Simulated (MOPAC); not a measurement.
## CH$_{2}$BrCl (charge +1): geometry relaxation

- system: CH$_{2}$BrCl, charge +1, multiplicity 2
- method: PM6-D3, unrestricted, dispersion D3 (MOPAC 23.2.5)

The geometry was optimised with PM6-D3.

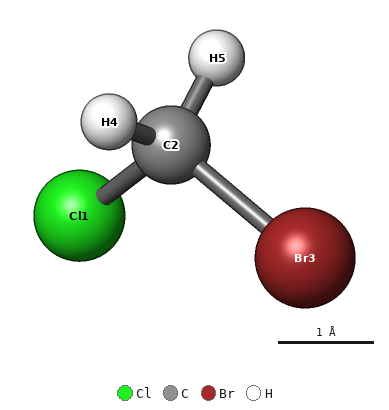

**Figure 1.** The structure as given in the input (ball-and-stick view, seen at a tilt; atoms are numbered from 1 in the order of the input). Bond lengths as drawn: Br–C 1.95 Å, C–Cl 1.76 Å and C–H 1.11 Å.

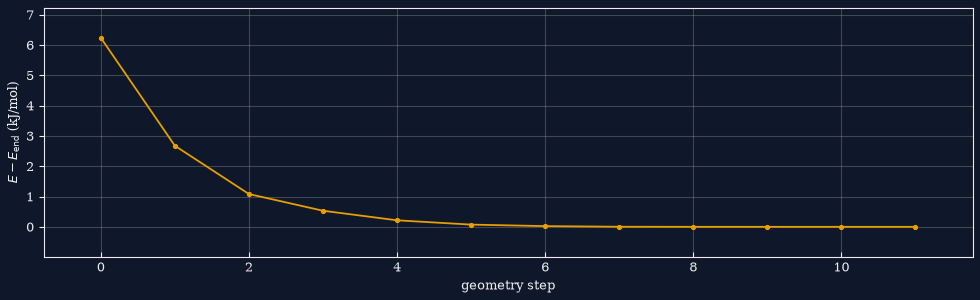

**Figure 2.** Progress of the relaxation, step by step (steps are counted from 0).

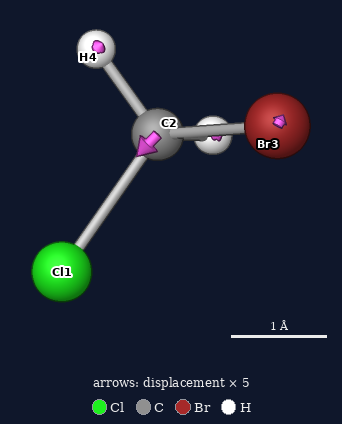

**Figure 3.** The starting structure with the displacements as pink arrows, magnified 5 times (ball-and-stick view, seen at a tilt). The two geometries are laid on each other by the best rigid fit. After 11 geometry steps the energy has fallen by 6.24 kJ/mol. The largest force component goes from 1.5 to 0.0011 eV/Å. The atom that moves furthest after the best rigid fit is C2 (0.068 Å). Largest moves by element: C 0.068 Å, Br 0.029 Å, H 0.028 Å, Cl 0.013 Å. Distances before and after: Cl1–C2 1.764 → 1.699 Å, C2–Br3 1.952 → 2.000 Å, C2–H4 1.107 → 1.126 Å. Among the angles that change: Br3–C2–H4 107.9° → 102.9°, Cl1–C2–H4 109.3° → 113.6°, Cl1–C2–Br3 112.0° → 114.2°. (Atoms are counted from 1 in the order of the input.)

These pictures come from the run below.

## Input (mol.mop)
```
PM6-D3 GNORM=0.05 CYCLES=300 UHF DISP CHARGE=1 AUX(PRECISION=9) THREADS=1
optimise of CH2BrCl

Cl    -1.614837 1     0.157470 1     0.516176 1
C      0.003850 1     0.056358 1    -0.178039 1
Br     1.314380 1    -0.596963 1     1.113350 1
H      0.323544 1     1.063043 1    -0.507944 1
H     -0.008904 1    -0.644328 1    -1.034386 1
```

Launch command:
```bash
mopac mol.mop
```

## The program's output
```
MOPAC v23.2.5
PM6-D3 CALCULATION RESULTS

 *  PM6-D3     - CORRECT DISPERSION USING D3 METHOD
 *  UHF        - UNRESTRICTED HARTREE-FOCK CALCULATION
 *
 *
 *
 *                 CHARGE ON SYSTEM = +1
 *
 *
 *
 *  THREADS=1  - MULTI-THREADING NOT USED
 *  CYCLES=    - DO A MAXIMUM OF 300 STEPS
 *  GNORM      - EXIT WHEN GRADIENT NORM DROPS BELOW 0.050
 *  AUX        - OUTPUT AUXILIARY INFORMATION
 *  DISP       - PRINT DISPERSION AND HYDROGEN BOND ENERGIES
PM6-D3 GNORM=0.05 CYCLES=300 UHF DISP CHARGE=1 AUX(PRECISION=9) THREADS=1
 optimise of CH2BrCl

   ATOM   CHEMICAL          X               Y               Z
  NUMBER   SYMBOL      (ANGSTROMS)     (ANGSTROMS)     (ANGSTROMS)

     1      Cl         -1.61483700  *   0.15747000  *   0.51617600  *
     2       C          0.00385000  *   0.05635800  *  -0.17803900  *
     3      Br          1.31438000  *  -0.59696300  *   1.11335000  *
     4       H          0.32354400  *   1.06304300  *  -0.50794400  *
     5       H         -0.00890400  *  -0.64432800  *  -1.03438600  *

          CARTESIAN COORDINATES

    NO.       ATOM           X           Y           Z

     1        Cl         -1.6148      0.1575      0.5162
     2         C          0.0039      0.0564     -0.1780
     3        Br          1.3144     -0.5970      1.1134
     4         H          0.3235      1.0630     -0.5079
     5         H         -0.0089     -0.6443     -1.0344

           Empirical Formula: C H2 Cl Br  =     5 atoms

      MOLECULAR POINT GROUP   :   Cs

          UHF CALCULATION, NO. OF ALPHA ELECTRONS =   10
                           NO. OF BETA  ELECTRONS =    9

          Geometry optimization using EF

          DIAGONAL MATRIX USED AS START HESSIAN

 CYCLE:     1 TIME:   0.016 TIME LEFT:  2.00D  GRAD.:    47.439 HEAT:  238.0301
 CYCLE:     2 TIME:   0.008 TIME LEFT:  2.00D  GRAD.:    22.594 HEAT:  237.1782
 CYCLE:     3 TIME:   0.008 TIME LEFT:  2.00D  GRAD.:    13.953 HEAT:  236.7974
 CYCLE:     4 TIME:   0.000 TIME LEFT:  2.00D  GRAD.:     9.835 HEAT:  236.6655
 CYCLE:     5 TIME:   0.008 TIME LEFT:  2.00D  GRAD.:     4.468 HEAT:  236.5900
 CYCLE:     6 TIME:   0.000 TIME LEFT:  2.00D  GRAD.:     3.158 HEAT:  236.5561
 CYCLE:     7 TIME:   0.008 TIME LEFT:  2.00D  GRAD.:     1.938 HEAT:  236.5442
 CYCLE:     8 TIME:   0.000 TIME LEFT:  2.00D  GRAD.:     0.664 HEAT:  236.5392
 CYCLE:     9 TIME:   0.008 TIME LEFT:  2.00D  GRAD.:     0.135 HEAT:  236.5387
 CYCLE:    10 TIME:   0.000 TIME LEFT:  2.00D  GRAD.:     0.077 HEAT:  236.5386
 CYCLE:    11 TIME:   0.008 TIME LEFT:  2.00D  GRAD.:     0.059 HEAT:  236.5386
 CYCLE:    12 TIME:   0.000 TIME LEFT:  2.00D  GRAD.:     0.042 HEAT:  236.5386

     GRADIENT =  0.04188 IS LESS THAN CUTOFF =  0.05000

 -------------------------------------------------------------------------------
 PM6-D3 GNORM=0.05 CYCLES=300 UHF DISP CHARGE=1 AUX(PRECISION=9) THREADS=1
 optimise of CH2BrCl

     GEOMETRY OPTIMISED USING EIGENVECTOR FOLLOWING (EF).
     SCF FIELD WAS ACHIEVED

                              PM6-D3 CALCULATION

          FINAL HEAT OF FORMATION =        236.53855 KCAL/MOL =     989.67728 KJ/MOL

          TOTAL ENERGY            =     -14334.94078 KCAL/MOL = ELECTRONIC ENERGY + CORE-CORE REPULSION
          ENERGY OF ATOMS         =      14572.22919 KCAL/MOL
                              SUM =        237.28840 KCAL/MOL
          DISPERSION ENERGY       =         -0.74985 KCAL/MOL
                              SUM =        236.53855 KCAL/MOL = FINAL HEAT OF FORMATION

          TOTAL ENERGY            =       -621.62187 EV
          ELECTRONIC ENERGY       =      -1427.55854 EV
          CORE-CORE REPULSION     =        805.93668 EV
          COSMO AREA              =        103.45 SQUARE ANGSTROMS
          COSMO VOLUME            =         88.98 CUBIC ANGSTROMS

          GRADIENT NORM           =          0.04188          =       0.01873 PER ATOM
          IONIZATION POTENTIAL    =         15.944598 EV
          ALPHA SOMO LUMO (EV)    =        -15.967 -7.217
          BETA  SOMO LUMO (EV)    =        -15.945 -9.926
          NO. OF ALPHA ELECTRONS  =         10
          NO. OF BETA  ELECTRONS  =          9
          MOLECULAR WEIGHT        =        129.3838         POINT GROUP:  Cs

          MOLECULAR DIMENSIONS (Angstroms)

            Atom       Atom       Distance
           Br     3   Cl     1     3.10973
           Cl     1    H     4     1.88457
           Cl     1    H     5     1.59909

          SCF CALCULATIONS        =         14

          WALL-CLOCK TIME         =      0.078 SECONDS
          COMPUTATION TIME        =      0.073 SECONDS

   ATOM   CHEMICAL          X               Y               Z
  NUMBER   SYMBOL      (ANGSTROMS)     (ANGSTROMS)     (ANGSTROMS)

     1      Cl         -1.61852131  *   0.16303876  *   0.50060178  *
     2       C         -0.05713230  *   0.06332884  *  -0.16119165  *
     3      Br          1.33301728  *  -0.60072576  *   1.11339577  *
     4       H          0.35732544  *   1.05726533  *  -0.48990615  *
     5       H          0.02373880  *  -0.66213889  *  -1.01862123  *

                             CARTESIAN COORDINATES

   1   Cl       -1.618521311     0.163038760     0.500601782
   2    C       -0.057132298     0.063328842    -0.161191654
   3   Br        1.333017280    -0.600725761     1.113395770
   4    H        0.357325442     1.057265327    -0.489906150
   5    H        0.023738802    -0.662138889    -1.018621232

           Empirical Formula: C H2 Cl Br  =     5 atoms

      MOLECULAR POINT GROUP   :   Cs

          ALPHA EIGENVALUES
 -33.46481 -31.90823 -28.93388 -22.25016 -21.47041 -20.74845 -19.14198 -18.01777
 -16.04425 -15.96712  -7.21730  -4.88358  -1.47411  -1.13545  79.43849  79.46123
  79.48817  80.04384  80.05358  99.80387 100.00186 100.37862 101.46116 101.66427

           BETA EIGENVALUES
 -33.09705 -29.37563 -26.98843 -21.60043 -21.41949 -20.36807 -17.50748 -15.99677
 -15.94460  -9.92580  -7.00878  -4.90549  -1.43372  -1.09618  79.42606  79.42774
  79.50588  80.03067  80.04182 102.03664 102.23512 103.04183 103.22417 103.54206

              NET ATOMIC CHARGES AND DIPOLE CONTRIBUTIONS

  ATOM NO.   TYPE          CHARGE      No. of ELECS.   s-Pop       p-Pop       d-Pop
    1         Cl           0.160828        6.8392     1.99113     4.84027     0.00777
    2          C          -0.207769        4.2078     1.16586     3.04190
    3         Br           0.555769        6.4442     1.98588     4.44984     0.00851
    4          H           0.245585        0.7544     0.75442
    5          H           0.245587        0.7544     0.75441
 DIPOLE           X         Y         Z       TOTAL
 POINT-CHG.     1.002     0.450    -2.093     2.364
 HYBRID         0.304    -0.218     0.513     0.635
 SUM            1.306     0.232    -1.580     2.063

          ATOMIC ORBITAL ELECTRON POPULATIONS

     Atom    s        px        py        pz      x^2-y^2     xz        z^2       yz        xy
    1 Cl   1.99113   1.10539   1.96642   1.76846   0.00270   0.00260   0.00080   0.00029   0.00140
    2  C   1.16586   0.92290   1.16209   0.95692
    3 Br   1.98588   1.65620   1.11769   1.67594   0.00152   0.00301   0.00121   0.00140   0.00137
    4  H   0.75442
    5  H   0.75441

                    (SZ)    =    0.500000
                    (S**2)  =    0.761219

          ATOMIC ORBITAL SPIN POPULATIONS

    Atom   Total    s     px     py     pz   x^2-y^2  xz     z^2    yz     xy
         Atomic
    1 Cl -0.0174 -0.000 -0.007  0.006 -0.016 -0.000 -0.000 -0.000  0.000 -0.000
    2  C -0.0283  0.000 -0.013  0.019 -0.034
    3 Br  1.0046  0.004  0.068  0.822  0.110 -0.000 -0.000 -0.000 -0.000 -0.000
    4  H  0.0204  0.020
    5  H  0.0207  0.021

 *                    *
 * JOB ENDED NORMALLY *
 *                    *

 TOTAL JOB TIME:             0.08 SECONDS

 == MOPAC DONE ==
```

## Trajectory as extended XYZ (Å, eV, eV/Å), 12 frames, from step=0 to step=11
```
5
Properties=species:S:1:pos:R:3:forces:R:3 step=0 energy=10.32196
Cl   -1.6148    0.1575    0.5162    0.7881  -0.0469  -0.3449
C     0.0039    0.0564   -0.1780   -1.4932   0.0194   0.8790
Br    1.3144   -0.5970    1.1134    0.1507  -0.0126  -0.0555
H     0.3235    1.0630   -0.5079    0.3339   0.3111  -0.1500
H    -0.0089   -0.6443   -1.0344    0.2205  -0.2710  -0.3286
5
Properties=species:S:1:pos:R:3:forces:R:3 step=1 energy=10.28502
Cl   -1.6016    0.1584    0.5033   -0.2105   0.0076   0.1303
C    -0.0248    0.0532   -0.1363   -0.2056   0.0371  -0.6458
Br    1.3157   -0.5961    1.1086    0.1089  -0.0078  -0.0542
H     0.3293    1.0708   -0.5183    0.1087  -0.3022   0.1302
H    -0.0057   -0.6547   -1.0496    0.1984   0.2654   0.4395
5
Properties=species:S:1:pos:R:3:forces:R:3 step=2 energy=10.26851
Cl   -1.5990    0.1577    0.5040   -0.3857   0.0348   0.1719
C    -0.0397    0.0579   -0.1562   -0.0670   0.2255  -0.0149
Br    1.3186   -0.5977    1.1117    0.1373  -0.0151  -0.0187
H     0.3339    1.0664   -0.5077    0.1379  -0.0876   0.0284
H    -0.0003   -0.6478   -1.0235    0.1775  -0.1575  -0.1667
5
Properties=species:S:1:pos:R:3:forces:R:3 step=3 energy=10.26279
Cl   -1.6054    0.1582    0.5069   -0.1001   0.0185   0.0197
C    -0.0444    0.0660   -0.1696   -0.2427  -0.1581   0.0975
Br    1.3235   -0.5997    1.1158    0.0557   0.0131  -0.0785
H     0.3388    1.0597   -0.5051    0.1736   0.1497  -0.0480
H     0.0057   -0.6543   -1.0339    0.1134  -0.0232   0.0092
5
Properties=species:S:1:pos:R:3:forces:R:3 step=4 energy=10.25951
Cl   -1.6096    0.1597    0.5059   -0.0500   0.0105  -0.0055
C    -0.0519    0.0656   -0.1713   -0.1005  -0.0186   0.0570
Br    1.3277   -0.6008    1.1170    0.0052   0.0256  -0.0936
H     0.3455    1.0635   -0.5040    0.0756  -0.0044   0.0137
H     0.0119   -0.6557   -1.0334    0.0698  -0.0130   0.0283
5
Properties=species:S:1:pos:R:3:forces:R:3 step=5 energy=10.25804
Cl   -1.6135    0.1612    0.5033   -0.0779   0.0101   0.0124
C    -0.0595    0.0660   -0.1688    0.0591  -0.0005  -0.0043
Br    1.3316   -0.6014    1.1165   -0.0174   0.0233  -0.0665
H     0.3527    1.0615   -0.4985    0.0143  -0.0351   0.0259
H     0.0191   -0.6589   -1.0273    0.0219   0.0022   0.0325
5
Properties=species:S:1:pos:R:3:forces:R:3 step=6 energy=10.25753
Cl   -1.6164    0.1622    0.5019   -0.0365   0.0050   0.0048
C    -0.0594    0.0649   -0.1655    0.0468   0.0167  -0.0014
Br    1.3329   -0.6013    1.1152   -0.0141   0.0141  -0.0350
H     0.3556    1.0598   -0.4946   -0.0026  -0.0311   0.0208
H     0.0220   -0.6604   -1.0226    0.0064  -0.0048   0.0108
5
Properties=species:S:1:pos:R:3:forces:R:3 step=7 energy=10.25731
Cl   -1.6197    0.1634    0.5000    0.0152  -0.0020  -0.0016
C    -0.0572    0.0633   -0.1600   -0.0104  -0.0071   0.0029
Br    1.3336   -0.6008    1.1130    0.0005  -0.0026   0.0114
H     0.3581    1.0563   -0.4886   -0.0001   0.0132  -0.0052
H     0.0248   -0.6628   -1.0166   -0.0052  -0.0015  -0.0075
5
Properties=species:S:1:pos:R:3:forces:R:3 step=8 energy=10.25729
Cl   -1.6186    0.1631    0.5005    0.0000  -0.0005   0.0012
C    -0.0574    0.0636   -0.1613    0.0026  -0.0013   0.0017
Br    1.3332   -0.6008    1.1135   -0.0031   0.0017  -0.0022
H     0.3572    1.0573   -0.4901    0.0009   0.0008   0.0006
H     0.0238   -0.6622   -1.0184   -0.0005  -0.0007  -0.0012
5
Properties=species:S:1:pos:R:3:forces:R:3 step=9 energy=10.25728
Cl   -1.6186    0.1630    0.5005   -0.0004  -0.0006   0.0014
C    -0.0572    0.0634   -0.1612    0.0004  -0.0004  -0.0003
Br    1.3331   -0.6008    1.1134   -0.0017   0.0012  -0.0013
H     0.3572    1.0573   -0.4901    0.0015  -0.0003   0.0006
H     0.0237   -0.6621   -1.0185    0.0002   0.0001  -0.0004
5
Properties=species:S:1:pos:R:3:forces:R:3 step=10 energy=10.25728
Cl   -1.6186    0.1631    0.5006    0.0002  -0.0008   0.0010
C    -0.0571    0.0634   -0.1611   -0.0009   0.0002  -0.0005
Br    1.3331   -0.6007    1.1134   -0.0008   0.0006  -0.0005
H     0.3572    1.0573   -0.4900    0.0014  -0.0004   0.0001
H     0.0237   -0.6621   -1.0185    0.0001   0.0004  -0.0002
5
Properties=species:S:1:pos:R:3:forces:R:3 step=11 energy=10.25728
Cl   -1.6185    0.1630    0.5006    0.0002  -0.0007   0.0004
C    -0.0571    0.0633   -0.1612   -0.0007   0.0000   0.0003
Br    1.3330   -0.6007    1.1134   -0.0003   0.0002  -0.0003
H     0.3573    1.0573   -0.4899    0.0011  -0.0002  -0.0003
H     0.0237   -0.6621   -1.0186   -0.0002   0.0007  -0.0001
```

## Results in brief

```tsv
quantity	value
outcome	converged
total energy	−22.844182 hartree
dispersion energy	−0.001195 hartree
heat of formation	236.54 kcal/mol
basis functions	24
largest force	0.001 eV/Å
⟨S²⟩	0.761
hardware	1 thread of Arm Neoverse N1, 98 GiB of memory available, shared host
peak memory	0.088 GiB
```

MOPAC's energies along a path are heats of formation.
